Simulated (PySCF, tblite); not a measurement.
# C8H7BrSi: infrared bands, NMR shifts and electronic excitations in gas and solvents, part 2 of 2

tblite 0.8.0 and PySCF 2.14.0. Atoms count from 0. Earlier steps stand in the parts before.

## (7) NMR shieldings: PBE/pcSseg-1

Job settings and geometry (Å):

```
{"job": {"kind": "nmr", "xc": "PBE", "basis": "pcSseg-1", "pop": false}, "charge": 0, "multiplicity": 1}
Br     0.458423     3.980607    -0.142460
C      0.792643     2.124953     0.020445
C      2.120064     1.690213     0.035274
C      2.405248     0.333606     0.154362
C      1.368091    -0.598668     0.259447
C      0.047390    -0.168418     0.244452
C     -0.259966     1.210522     0.123030
C     -1.699100     1.531265     0.118457
C     -2.568632     0.504537     0.227765
Si    -1.593974    -1.085121     0.362642
H      2.925402     2.422035    -0.047264
H      3.446660     0.003614     0.164775
H      1.605681    -1.661538     0.353108
H     -2.006180     2.577726     0.026948
H     -3.647930     0.669482     0.231014
H     -1.775223    -1.814532     1.654985
H     -1.821109    -2.052651    -0.753963
```

Method: GIAO PBE/pcSseg-1 NMR shielding, non-relativistic, gas phase.

The log of the run:

```text
coarse grid: 72488 points
cycle   1  E = -3171.3554743285  dE =  1.128e-01  |g| = 1.008e+00  |ddm| = 4.736e+00
cycle   2  E = -3171.1664885202  dE =  1.890e-01  |g| = 1.130e+00  |ddm| = 1.800e+00
cycle   3  E = -3171.3954433486  dE = -2.290e-01  |g| = 4.624e-01  |ddm| = 1.782e+00
cycle   4  E = -3171.4458514893  dE = -5.041e-02  |g| = 2.214e-01  |ddm| = 7.248e-01
cycle   5  E = -3171.4592562358  dE = -1.340e-02  |g| = 5.109e-02  |ddm| = 3.097e-01
cycle   6  E = -3171.4599319899  dE = -6.758e-04  |g| = 2.177e-02  |ddm| = 8.996e-02
cycle   7  E = -3171.4600431504  dE = -1.112e-04  |g| = 8.404e-03  |ddm| = 2.991e-02
cycle   8  E = -3171.4600605975  dE = -1.745e-05  |g| = 3.384e-03  |ddm| = 1.212e-02
cycle   9  E = -3171.4600636058  dE = -3.008e-06  |g| = 6.456e-04  |ddm| = 4.062e-03
final grid: 152272 points
cycle  10  E = -3171.4600854024  dE =  2.809e-07  |g| = 1.247e-03  |ddm| = 4.052e-03
cycle  11  E = -3171.4600831243  dE =  2.278e-06  |g| = 2.978e-03  |ddm| = 4.922e-03
cycle  12  E = -3171.4600858207  dE = -2.696e-06  |g| = 4.055e-04  |ddm| = 3.646e-03
cycle  13  E = -3171.4600858661  dE = -4.535e-08  |g| = 7.576e-05  |ddm| = 4.658e-04
cycle  14  E = -3171.4600858678  dE = -1.658e-09  |g| = 1.586e-05  |ddm| = 1.086e-04
cycle  15  E = -3171.4600858678  dE = -5.548e-11  |g| = 4.780e-06  |ddm| = 2.136e-05
converged SCF energy = -3171.4600858678

GIAO shielding tensors (ppm)
atom      isotropic    diamagn.    paramagn.     s11        s22        s33       span
  0 Br    1987.442    3122.103   -1134.661   1505.789   1658.219   2798.318   1292.529
  1 C       39.856     250.242    -210.386    -34.957     49.272    105.252    140.209
  2 C       42.210     248.835    -206.625    -55.689     40.742    141.576    197.265
  3 C       48.496     254.287    -205.791    -54.708     40.489    159.708    214.416
  4 C       45.814     251.320    -205.506    -60.262     31.190    166.514    226.776
  5 C       41.210     256.843    -215.633    -39.725     -1.142    164.497    204.223
  6 C       27.187     253.196    -226.009    -61.134      9.725    132.969    194.103
  7 C       20.396     247.815    -227.418    -91.293     31.177    121.305    212.599
  8 C       48.728     261.496    -212.768    -56.541     39.635    163.089    219.630
  9 Si     371.441     883.307    -511.865    288.724    378.108    447.493    158.769
 10 H       23.789      29.361      -5.572     19.120     22.532     29.715     10.595
 11 H       24.119      29.418      -5.298     20.881     24.611     26.866      5.985
 12 H       23.781      31.486      -7.704     19.969     23.884     27.492      7.523
 13 H       23.223      30.367      -7.144     19.185     19.814     30.669     11.484
 14 H       24.812      28.642      -3.830     23.774     24.080     26.582      2.808
 15 H       26.157      28.406      -2.249     22.859     24.368     31.245      8.386
 16 H       26.158      28.645      -2.488     22.835     24.380     31.258      8.423
```

Wall time 3.3 min (1 thread of Intel Xeon at 2.50GHz, shared host); peak memory 0.95 GiB.

This run: δ C7 159.6, C6 152.8, C1 140.2, C5 138.8, H13 7.97, H12 7.42 ppm.

## (8) NMR shieldings: PBE0/pcSseg-1 in acetonitrile

Settings changed since step 7:

```diff
@@ -1,2 +1,2 @@
-{"job": {"kind": "nmr", "xc": "PBE", "basis": "pcSseg-1", "pop": false}, "charge": 0, "multiplicity": 1}
+{"job": {"kind": "nmr", "xc": "PBE0", "basis": "pcSseg-1", "solvent": "acetonitrile", "pop": true}, "charge": 0, "multiplicity": 1}
 Br     0.458423     3.980607    -0.142460
```

Level: GIAO PBE0/pcSseg-1 NMR shielding, non-relativistic, IEF-PCM acetonitrile.

The log of the run:

```text
coarse grid: 72488 points
cycle   1  E = -3171.5427535771  dE =  4.323e-01  |g| = 7.821e-01  |ddm| = 4.604e+00
cycle   2  E = -3171.5235914337  dE =  1.916e-02  |g| = 6.020e-01  |ddm| = 9.720e-01
cycle   3  E = -3171.5780422230  dE = -5.445e-02  |g| = 2.369e-01  |ddm| = 7.356e-01
cycle   4  E = -3171.5919186933  dE = -1.388e-02  |g| = 7.289e-02  |ddm| = 2.911e-01
cycle   5  E = -3171.5931283850  dE = -1.210e-03  |g| = 1.056e-02  |ddm| = 8.680e-02
cycle   6  E = -3171.5931574762  dE = -2.909e-05  |g| = 3.549e-03  |ddm| = 1.654e-02
cycle   7  E = -3171.5931602246  dE = -2.748e-06  |g| = 1.392e-03  |ddm| = 4.571e-03
final grid: 152272 points
cycle   8  E = -3171.5931766132  dE =  7.762e-07  |g| = 2.245e-03  |ddm| = 4.454e-03
cycle   9  E = -3171.5931740986  dE =  2.515e-06  |g| = 3.789e-03  |ddm| = 5.763e-03
cycle  10  E = -3171.5931779498  dE = -3.851e-06  |g| = 2.254e-04  |ddm| = 3.719e-03
cycle  11  E = -3171.5931779633  dE = -1.343e-08  |g| = 2.352e-05  |ddm| = 2.618e-04
cycle  12  E = -3171.5931779634  dE = -1.069e-10  |g| = 1.214e-05  |ddm| = 3.481e-05
converged SCF energy = -3171.5931779634

GIAO shielding tensors (ppm)
atom      isotropic    diamagn.    paramagn.     s11        s22        s33       span
  0 Br    2113.569    3121.500   -1007.930   1669.826   1796.859   2874.023   1204.197
  1 C       46.567     250.747    -204.180    -36.376     61.397    114.681    151.057
  2 C       43.292     249.258    -205.965    -58.412     37.933    150.356    208.768
  3 C       49.225     254.626    -205.401    -57.992     36.822    168.845    226.837
  4 C       45.370     250.691    -205.321    -65.481     26.252    175.341    240.822
  5 C       43.624     257.364    -213.739    -42.016     -0.647    173.536    215.552
  6 C       29.864     254.418    -224.554    -64.806     13.483    140.915    205.722
  7 C       23.642     248.392    -224.750    -97.511     38.703    129.735    227.247
  8 C       48.453     262.753    -214.300    -64.859     40.046    170.173    235.033
  9 Si     386.421     881.614    -495.194    310.107    392.483    456.672    146.565
 10 H       23.443      29.319      -5.876     18.385     22.455     29.488     11.103
 11 H       23.685      29.073      -5.388     20.125     24.494     26.435      6.310
 12 H       23.346      30.811      -7.465     19.218     23.754     27.066      7.848
 13 H       23.152      30.175      -7.023     18.812     19.778     30.865     12.052
 14 H       24.417      28.427      -4.010     23.380     23.431     26.439      3.060
 15 H       26.294      28.131      -1.837     22.877     24.413     31.591      8.714
 16 H       26.291      28.327      -2.036     22.848     24.422     31.602      8.754
```

Run time: 2.2 min. Hardware: 1 thread of Intel Xeon at 2.50GHz, shared host; peak memory 1.2 GiB.

Key values: δ C7 161.8, C6 155.6, C2 142.2, C5 141.8, H13 8.09, H12 7.89 ppm.

## (9) Nuclear shieldings: PBE0/pcSseg-1 in dimethylsulfoxide

Settings changed since step 8:

```diff
@@ -1,2 +1,2 @@
-{"job": {"kind": "nmr", "xc": "PBE0", "basis": "pcSseg-1", "solvent": "acetonitrile", "pop": true}, "charge": 0, "multiplicity": 1}
+{"job": {"kind": "nmr", "xc": "PBE0", "basis": "pcSseg-1", "solvent": "dimethylsulfoxide", "pop": false}, "charge": 0, "multiplicity": 1}
 Br     0.458423     3.980607    -0.142460
```

With the program's defaults for keys left out, this is: GIAO PBE0/pcSseg-1 NMR shielding, non-relativistic, IEF-PCM dimethylsulfoxide.

The log of the run:

```text
coarse grid: 72488 points
cycle   1  E = -3171.5428287108  dE =  4.322e-01  |g| = 7.821e-01  |ddm| = 4.604e+00
cycle   2  E = -3171.5237522428  dE =  1.908e-02  |g| = 6.017e-01  |ddm| = 9.712e-01
cycle   3  E = -3171.5781574470  dE = -5.441e-02  |g| = 2.365e-01  |ddm| = 7.345e-01
cycle   4  E = -3171.5919901066  dE = -1.383e-02  |g| = 7.273e-02  |ddm| = 2.903e-01
cycle   5  E = -3171.5931934064  dE = -1.203e-03  |g| = 1.051e-02  |ddm| = 8.645e-02
cycle   6  E = -3171.5932222292  dE = -2.882e-05  |g| = 3.530e-03  |ddm| = 1.647e-02
cycle   7  E = -3171.5932249485  dE = -2.719e-06  |g| = 1.385e-03  |ddm| = 4.539e-03
final grid: 152272 points
cycle   8  E = -3171.5932413450  dE =  7.606e-07  |g| = 2.228e-03  |ddm| = 4.431e-03
cycle   9  E = -3171.5932388865  dE =  2.458e-06  |g| = 3.753e-03  |ddm| = 5.705e-03
cycle  10  E = -3171.5932426601  dE = -3.774e-06  |g| = 2.245e-04  |ddm| = 3.679e-03
cycle  11  E = -3171.5932426734  dE = -1.334e-08  |g| = 2.331e-05  |ddm| = 2.599e-04
cycle  12  E = -3171.5932426735  dE = -1.010e-10  |g| = 1.205e-05  |ddm| = 3.456e-05
converged SCF energy = -3171.5932426735

GIAO shielding tensors (ppm)
atom      isotropic    diamagn.    paramagn.     s11        s22        s33       span
  0 Br    2113.782    3121.498   -1007.715   1670.227   1797.014   2874.107   1203.880
  1 C       46.588     250.759    -204.172    -36.358     61.454    114.667    151.025
  2 C       43.285     249.251    -205.966    -58.416     37.895    150.375    208.791
  3 C       49.206     254.620    -205.414    -58.007     36.761    168.865    226.872
  4 C       45.348     250.680    -205.333    -65.502     26.174    175.371    240.873
  5 C       43.620     257.361    -213.741    -42.015     -0.663    173.539    215.555
  6 C       29.872     254.427    -224.555    -64.797     13.490    140.922    205.718
  7 C       23.652     248.390    -224.738    -97.501     38.713    129.743    227.244
  8 C       48.417     262.754    -214.337    -64.906     39.968    170.189    235.095
  9 Si     386.414     881.612    -495.198    310.102    392.486    456.653    146.551
 10 H       23.440      29.319      -5.879     18.381     22.453     29.485     11.104
 11 H       23.680      29.070      -5.389     20.120     24.491     26.431      6.311
 12 H       23.341      30.805      -7.464     19.212     23.751     27.061      7.849
 13 H       23.151      30.175      -7.024     18.811     19.778     30.863     12.053
 14 H       24.412      28.425      -4.013     23.375     23.427     26.435      3.060
 15 H       26.293      28.130      -1.837     22.876     24.413     31.591      8.715
 16 H       26.290      28.325      -2.035     22.846     24.421     31.602      8.755
```

Wall time 2.1 min (1 thread of Intel Xeon at 2.50GHz, shared host); peak memory 1.2 GiB.

In short: δ C7 161.8, C6 155.6, C2 142.2, C5 141.9, H13 8.09, H12 7.90 ppm.

## (10) Side by side: NMR shifts

Shifts (ppm) of some atoms, chosen among heavy atoms and hydrogens apart, with basis size and wall time:

```csv
run,C2,C5,C4,C3,C8,H12,H11,functions,time
PBE0/pcSseg-1,140.5,140.4,137.3,133.8,133.6,7.57,7.23,236,2.7 min
PBE/pcSseg-1,137.8,138.8,134.2,131.5,131.3,7.42,7.08,236,3.3 min
PBE0/pcSseg-1 in acetonitrile,142.2,141.8,140.1,136.2,137.0,7.89,7.56,236,2.2 min
PBE0/pcSseg-1 in dimethylsulfoxide,142.2,141.9,140.1,136.3,137.1,7.90,7.56,236,2.1 min
```

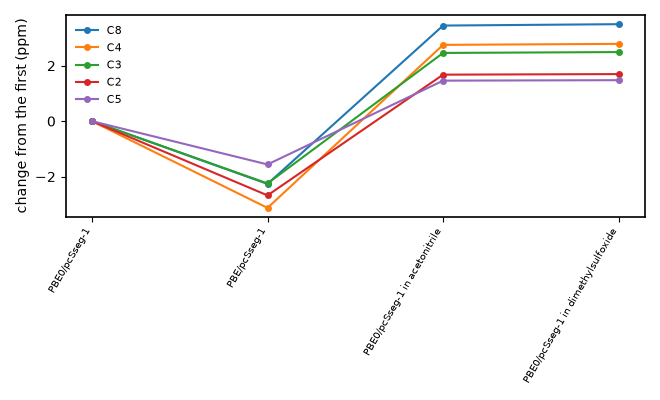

How five of the tabulated atoms move from run to run.

The continuum's effect on the ground state:

```csv
solvent,ε,polarisation energy (Eh),μ (D)
acetonitrile,35.69,-0.0058,1.79
dimethylsulfoxide,46.83,-0.0059,1.80
```

## (11) Outcome

What follows sums up all 2 parts.

```
                                                              quantity                                                       value
                             strongest single infrared mode (GFN2-xTB)                                       2261 cm⁻¹, 433 km/mol
                                          zero-point energy (GFN2-xTB)                                               72.6 kcal/mol
                                                           point group                                                          Cs
                                  rotational constants (main isotopes)                                        1.49, 0.56, 0.41 GHz
                                13C shifts against TMS (PBE0/pcSseg-1)  161.3, 155.0, 140.5, 140.4, 139.6, 137.3, 133.8, 133.6 ppm
1H shifts against TMS (PBE0/pcSseg-1, means over atoms taken as alike)                      8.03, 7.57, 7.57, 7.23, 6.51, 4.94 ppm
                               79Br shifts against HBr (PBE0/pcSseg-1)                                                     496 ppm
                               29Si shifts against TMS (PBE0/pcSseg-1)                                                   -35.0 ppm
                                      lowest singlet (B3LYP/def2-SVPD)                                 4.11 eV (302 nm), f = 0.077
                              brightest single state of those computed                                 state 3, 5.15 eV, f = 0.222
                                                        lowest triplet                                                     2.95 eV
                                     vertical ionisation energy (ΔSCF)                                                     8.31 eV
                                     vertical electron affinity (ΔSCF)                                                     0.23 eV
                         range of the shift of C8 (PBE0/pcSseg-1 runs)                                          133.6 to 137.1 ppm
```

**Reading.** Relaxing lowered the energy by 0.134 eV in 28 steps; the close pair that moved most is C1–C2, from 1.417 to 1.387 Å (GFN2-xTB). All 45 modes are real, so the xTB geometry is a minimum. Unscaled tight-binding wavenumbers are off by several per cent, some by more. Its intensities can rank the bands wrongly. The optimisation took 6 steps and gained 0.217 eV; among the close pairs (by a distance rule), Si9–H15 changed most, from 1.453 to 1.495 Å (PBE0/def2-SVP). At PBE0/pcSseg-1: The largest span, 1234 ppm, is at Br0, where the paramagnetic term is -1033 ppm. NICS(1)zz of -24 ppm above the planar ring from C1 marks a diatropic (aromatic) ring current. The first singlet state (HOMO→LUMO 0.82) lies at 4.11 eV and is bright; of the 10 states computed, the strongest absorption comes from state 3 at 5.15 eV. The lowest triplet lies 1.16 eV below the lowest singlet (triplets in Tamm-Dancoff, singlets in full TDDFT). The orbital energy would give 6.59 eV for ionisation, ΔSCF gives 8.31 eV. At one level, PBE0/pcSseg-1: Among the atoms with a shift in every run: In ppm, C8 moves most: its shift spreads over 3.5 ppm, from 133.6 (PBE0/pcSseg-1) to 137.1 (PBE0/pcSseg-1 in dimethylsulfoxide). Part of that comes from the computed reference. The continuum holds electrostatics alone: no hydrogen bonds to the solvent, and the gas-phase geometry is kept. Spin-orbit coupling is left out, which matters for shieldings and couplings at and beside the heavy atoms.
